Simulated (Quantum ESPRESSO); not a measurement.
**FeI2: which magnetic order is lowest**

A self-consistent run ends on one state, which hangs on the start. Several orders of FeI2 are started in Quantum ESPRESSO and their energies compared.

Method: PBEsol with U = 4.5 eV on Fe d (ortho-atomic projectors); plane waves with GBRV 1.5 PBEsol potentials, no spin-orbit coupling, in Quantum ESPRESSO 7.5.

The database entry behind the starting cell has ideal inner coordinates that were not refined, so it need not match the best structure at ambient conditions.

### 1. Starting point

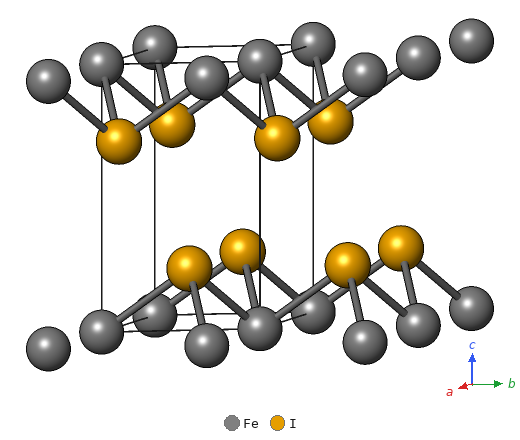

Start, viewed slightly off an axis; iron grey, iodine orange. 2×2×1 cells are drawn. Bonds to atoms that aren't drawn are left out. Some periodic images of atoms are drawn too.

Coordinates:

```cif
data_structure
_symmetry_space_group_name_H-M 'P 1'
_symmetry_Int_Tables_number 1
_cell_length_a 4.0400
_cell_length_b 4.0400
_cell_length_c 6.7500
_cell_angle_alpha 90.000
_cell_angle_beta 90.000
_cell_angle_gamma 120.000
_cell_volume 95.41
loop_
_atom_site_label
_atom_site_type_symbol
_atom_site_fract_x
_atom_site_fract_y
_atom_site_fract_z
_atom_site_occupancy
Fe1 Fe 0.00000 0.00000 0.00000 1
I2 I 0.33333 0.66667 0.25000 1
I3 I 0.66667 0.33333 0.75000 1
```

The cell comes from the Crystallography Open Database.

### 2. Run 1, typed as ferro +

The signs are those of the starting moments on the seeded atoms, the atoms that are given a moment.

pw.in

```
&CONTROL
  calculation = 'scf'
  prefix = 'pwscf'
  outdir = './tmp'
  pseudo_dir = './pseudo'
  disk_io = 'nowf'
/
&SYSTEM
  ibrav = 0
  celldm(1) = 8
  nat = 3
  ntyp = 2
  ecutwfc = 40
  ecutrho = 280
  nbnd = 24
  occupations = 'smearing'
  smearing = 'fd'
  degauss = 0.00734986
  nspin = 2
  starting_magnetization(1) = 0.25
  starting_magnetization(2) = 0
/
&ELECTRONS
  conv_thr = 6d-09
  electron_maxstep = 150
  mixing_beta = 0.3
/
ATOMIC_SPECIES
Fe     55.8450 fe_pbesol_v1.5.uspp.F.UPF
I     126.9045 i_pbesol_v1.uspp.F.UPF
CELL_PARAMETERS alat
   0.9543116929360    0.0000000000000    0.0000000000000
  -0.4771558464680    0.8264581692137    0.0000000000000
   0.0000000000000    0.0000000000000    1.5944564176530
ATOMIC_POSITIONS crystal
Fe      0.0000000000    0.0000000000    0.0000000000
I       0.3333333333    0.6666666667    0.2500000000
I       0.6666666667    0.3333333333    0.7500000000
K_POINTS automatic
6 6 4 0 0 0
HUBBARD {ortho-atomic}
U Fe-3d 4.5000
```

Launch:

```bash
OMP_NUM_THREADS=1 mpirun -n 4 pw.x -nk 4 -in pw.in > pw.out
```

What it wrote:

```text
Program PWSCF v.7.5 starts

     Message from routine setup:
     using ibrav=0 with symmetry is DISCOURAGED, use correct ibrav instead

     K-points division:     npool     =       4
     Subspace diagonalization in iterative solution of the eigenvalue problem:

     G-vector sticks info
     --------------------
     sticks:   dense  smooth     PW     G-vecs:    dense   smooth      PW
     Sum        1135     649    199                50917    21951    3647

     Using Slab Decomposition

     bravais-lattice index     =            0
     lattice parameter (alat)  =       8.0000  a.u.
     unit-cell volume          =     643.8634 (a.u.)^3
     number of atoms/cell      =            3
     number of atomic types    =            2
     number of electrons       =        30.00
     number of Kohn-Sham states=           24
     kinetic-energy cutoff     =      40.0000  Ry
     charge density cutoff     =     280.0000  Ry
     scf convergence threshold =      6.0E-09
     mixing beta               =       0.3000
     number of iterations used =            8  plain     mixing
     Exchange-correlation= SLA  PW   PSX  PSC
                           (   1   4  10   8   0   0   0)
     Hubbard projectors: ortho-atomic
     Hubbard parameters of DFT+U (Dudarev formulation) in eV:
     U(Fe-3d) =  4.5000

     Internal variables: lda_plus_u =T, lda_plus_u_kind = 0

     Internal variables: orbital_resolved =F, hub_pot_fix =F, apply_U = F

     celldm(1)=   8.000000  celldm(2)=   0.000000  celldm(3)=   0.000000
     celldm(4)=   0.000000  celldm(5)=   0.000000  celldm(6)=   0.000000

     crystal axes: (cart. coord. in units of alat)
               a(1) = (   0.954312   0.000000   0.000000 )
               a(2) = (  -0.477156   0.826458   0.000000 )
               a(3) = (   0.000000   0.000000   1.594456 )

     reciprocal axes: (cart. coord. in units 2 pi/alat)
               b(1) = (  1.047876  0.604991 -0.000000 )
               b(2) = (  0.000000  1.209983  0.000000 )
               b(3) = (  0.000000 -0.000000  0.627173 )

     PseudoPot. # 1 for Fe read from file:
     fe_pbesol_v1.5.uspp.F.UPF
     Pseudo is Ultrasoft + core correction, Zval = 16.0
     Generated by new atomic code, or converted to UPF format
     Using radial grid of  861 points,  6 beta functions with:
                l(1) =   0
                l(2) =   0
                l(3) =   1
                l(4) =   1
                l(5) =   2
                l(6) =   2
     Q(r) pseudized with  8 coefficients,  rinner =    1.000   1.000   1.000
                                                       1.000   1.000

     PseudoPot. # 2 for I  read from file:
     i_pbesol_v1.uspp.F.UPF
     Pseudo is Ultrasoft + core correction, Zval =  7.0
     Generated by new atomic code, or converted to UPF format
     Using radial grid of  893 points,  6 beta functions with:
                l(1) =   0
                l(2) =   0
                l(3) =   1
                l(4) =   1
                l(5) =   2
                l(6) =   2
     Q(r) pseudized with  8 coefficients,  rinner =    1.500   1.500   1.500
                                                       1.500   1.500

     atomic species   valence    mass     pseudopotential
     Fe               16.00    55.84500     Fe( 1.00)
     I                 7.00   126.90450     I ( 1.00)

     Starting magnetic structure
     atomic species   magnetization
     Fe              0.250
     I               0.000

     12 Sym. Ops., with inversion, found

   Cartesian axes

     site n.     atom                  positions (alat units)
         1        Fe     tau(   1) = (   0.0000000   0.0000000   0.0000000  )
         2        I      tau(   2) = (  -0.0000000   0.5509721   0.3986141  )
         3        I      tau(   3) = (   0.4771558   0.2754861   1.1958423  )

     number of k points=    24  Fermi-Dirac smearing, width (Ry)=  0.0073
                       cart. coord. in units 2pi/alat
        k(    1) = (   0.0000000   0.0000000   0.0000000), wk =   0.0069444
        k(    2) = (   0.0000000   0.0000000   0.1567932), wk =   0.0138889
        k(    3) = (   0.0000000   0.0000000  -0.3135865), wk =   0.0069444
        k(    4) = (   0.0000000   0.2016638   0.0000000), wk =   0.0416667
        k(    5) = (   0.0000000   0.2016638   0.1567932), wk =   0.0416667
        [... 19 further k-points ...]

     Dense  grid:    50917 G-vectors     FFT dimensions: (  45,  45,  72)

     Smooth grid:    21951 G-vectors     FFT dimensions: (  32,  32,  54)

     Check: negative core charge=   -0.000011
     Generating pointlists ...
     new r_m :   0.2805 (alat units)  2.2442 (a.u.) for type    1
     new r_m :   0.2805 (alat units)  2.2442 (a.u.) for type    2

     Initial potential from superposition of free atoms

     starting charge      28.9998, renormalised to      30.0000

     STARTING HUBBARD OCCUPATIONS:

     =================== HUBBARD OCCUPATIONS ===================
     ------------------------ ATOM    1 ------------------------
     Tr[ns(  1)] (up, down, total) =   5.00000  0.00000  5.00000
     Atomic magnetic moment for atom   1 =   5.00000
     [... lines left out ...]
     Number of occupied Hubbard levels =    5.0000

     Atomic wfc used for Hubbard projectors are orthogonalized

     Starting wfcs are   21 randomized atomic wfcs +    3 random wfcs

     Self-consistent Calculation

     iteration #  1     ecut=    40.00 Ry     beta= 0.30
     Davidson diagonalization with overlap
     ethr =  1.00E-02,  avg # of iterations =  5.5

     =================== HUBBARD OCCUPATIONS ===================
     ------------------------ ATOM    1 ------------------------
     Tr[ns(  1)] (up, down, total) =   4.94363  1.10209  6.04572
     Atomic magnetic moment for atom   1 =   3.84154
     [... lines left out ...]
     Number of occupied Hubbard levels =    6.0457

     Threshold (ethr) on eigenvalues was too large:
     Diagonalizing with lowered threshold

     Davidson diagonalization with overlap
     ethr =  6.36E-04,  avg # of iterations =  1.7

     total energy              =    -380.25220035 Ry
     estimated scf accuracy    <       0.20703352 Ry

     total magnetization       =     4.01 Bohr mag/cell
     absolute magnetization    =     4.06 Bohr mag/cell

     iteration #  2     ecut=    40.00 Ry     beta= 0.30
     Davidson diagonalization with overlap
     ethr =  6.90E-04,  avg # of iterations =  2.1

     total energy              =    -380.29405730 Ry
     estimated scf accuracy    <       0.03794775 Ry

     total magnetization       =     4.00 Bohr mag/cell
     absolute magnetization    =     4.01 Bohr mag/cell

     iteration #  3     ecut=    40.00 Ry     beta= 0.30
     Davidson diagonalization with overlap
     ethr =  1.26E-04,  avg # of iterations =  2.1

     total energy              =    -380.30410476 Ry
     estimated scf accuracy    <       0.02070612 Ry

     total magnetization       =     4.00 Bohr mag/cell
     absolute magnetization    =     4.03 Bohr mag/cell

     [... further iterations left out ...]

     iteration # 14     ecut=    40.00 Ry     beta= 0.30
     Davidson diagonalization with overlap
     ethr =  1.52E-08,  avg # of iterations =  1.9

     total energy              =    -380.32289924 Ry
     estimated scf accuracy    <       0.00000023 Ry

     total magnetization       =     4.00 Bohr mag/cell
     absolute magnetization    =     4.02 Bohr mag/cell

     iteration # 15     ecut=    40.00 Ry     beta= 0.30
     Davidson diagonalization with overlap
     ethr =  7.63E-10,  avg # of iterations =  4.6

     total energy              =    -380.32289971 Ry
     estimated scf accuracy    <       0.00000006 Ry

     total magnetization       =     4.00 Bohr mag/cell
     absolute magnetization    =     4.02 Bohr mag/cell

     iteration # 16     ecut=    40.00 Ry     beta= 0.30
     Davidson diagonalization with overlap
     ethr =  1.99E-10,  avg # of iterations =  2.1

     total energy              =    -380.32289995 Ry
     estimated scf accuracy    <          6.3E-09 Ry

     total magnetization       =     4.00 Bohr mag/cell
     absolute magnetization    =     4.02 Bohr mag/cell

     iteration # 17     ecut=    40.00 Ry     beta= 0.30
     Davidson diagonalization with overlap
     ethr =  2.09E-11,  avg # of iterations =  2.5

     Magnetic moment per site  (integrated on atomic sphere of radius R)
     atom   1 (R=0.281)  charge= 14.6344  magn=  3.6301
     atom   2 (R=0.281)  charge=  4.5353  magn=  0.1051
     atom   3 (R=0.281)  charge=  4.5353  magn=  0.1051

     End of self-consistent calculation

     =================== HUBBARD OCCUPATIONS ===================
     ------------------------ ATOM    1 ------------------------
     Tr[ns(  1)] (up, down, total) =   4.95204  1.28888  6.24092
     Atomic magnetic moment for atom   1 =   3.66316
     [... lines left out ...]
     Number of occupied Hubbard levels =    6.2409

     [... lines left out ...]
     the Fermi energy is     5.5641 ev

!    total energy              =    -380.32290005 Ry
     estimated scf accuracy    <          4.0E-09 Ry
     smearing contrib. (-TS)   =      -0.00623090 Ry
     internal energy E=F+TS    =    -380.31666916 Ry

     The total energy is F=E-TS. E is the sum of the following terms:
     one-electron contribution =    -254.69601742 Ry
     hartree contribution      =     136.28259375 Ry
     xc contribution           =    -124.68055783 Ry
     ewald contribution        =    -137.34007813 Ry
     Hubbard energy            =       0.11739047 Ry

     total magnetization       =     4.00 Bohr mag/cell
     absolute magnetization    =     4.02 Bohr mag/cell

     convergence has been achieved in  17 iterations

=------------------------------------------------------------------------------=
   JOB DONE.
=------------------------------------------------------------------------------=
```

Elapsed: 37 s, on 4 MPI ranks of Intel Xeon at 2.70GHz, shared host; peak memory 0.56 GiB; 2.4 min of CPU time.

Spin moment in the atom's sphere by atom:

| atom | spin moment in the atom's sphere (μB) |
| --- | --- |
| Fe1 | 3.63 |
| I2 | 0.11 |
| I3 | 0.11 |

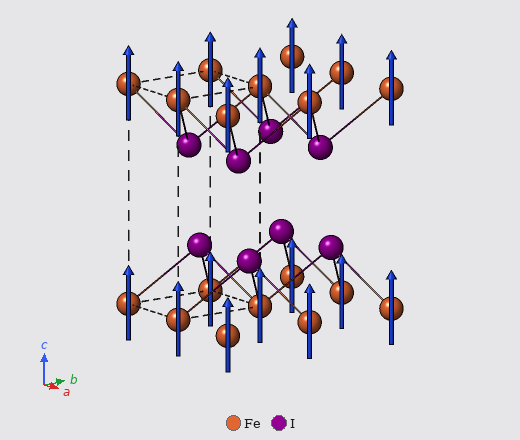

Spin moment in the atom's sphere as arrows, the longest 3.63 μB. Up and down stand for the sign. Arrows give size and sign along the axis of quantisation, drawn up and down the page. Bonds to atoms that aren't drawn are left out. 2×2×1 cells are drawn. Some periodic images of atoms are drawn too.

Read from the output:

```yaml
smearing_term_ts: 0.08478 eV
magnetization: 3.999 μB
absolute_magnetization: 4.025 μB
final_state: ferromagnetic
```

(Continued in part 2 of 2.)

[Logs and program files are shortened in this print: banners, set-up blocks, solver, clock and traceback lines can be left out without a mark of their own.]

[Logs are printed without paths, hosts, clocks, repeated set-up lines and the standing remarks that a program may print on its own settings, such as how far it seeks lower states.]

[Hosts, paths, dates, database ids (printed as entryN), source tags and the programs' standing remarks are cut or masked in the printed files.]

[Where a cell is said to come from a database of computed structures, the database is the Materials Project.]
